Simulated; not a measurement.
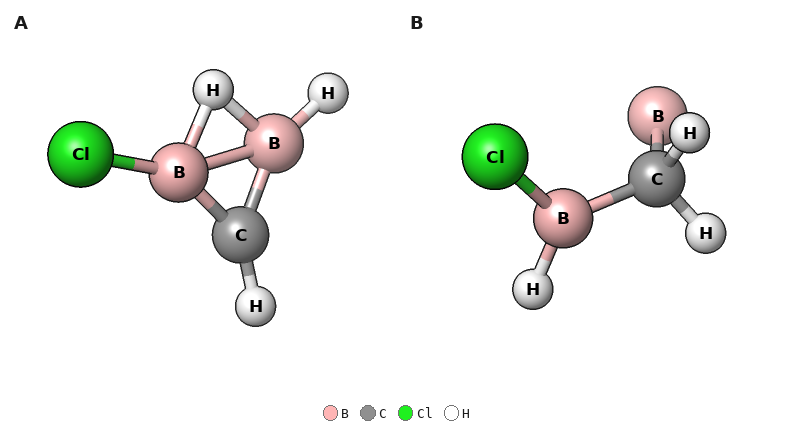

2 stationary structures of one formula. Geometries: PBE0-D4/def2-TZVP. Electronic energies: PBE0-D4/def2-TZVPP, without zero-point energy. No frequency run is at hand to confirm each as a minimum. Each is one conformer, not always the lowest.

> Which structure is the most stable?

A is lowest (Cs); B lies 2.495 eV above it (C1).

Of two timed runs behind this (PBE0-D4/def2-TZVPP; inputs of 7 atoms), the shorter took 1.8 s of wall time and the longer 1.9 s, on 2 threads of Intel Xeon Platinum 8488C. The hosts were shared, and the program was a development build.
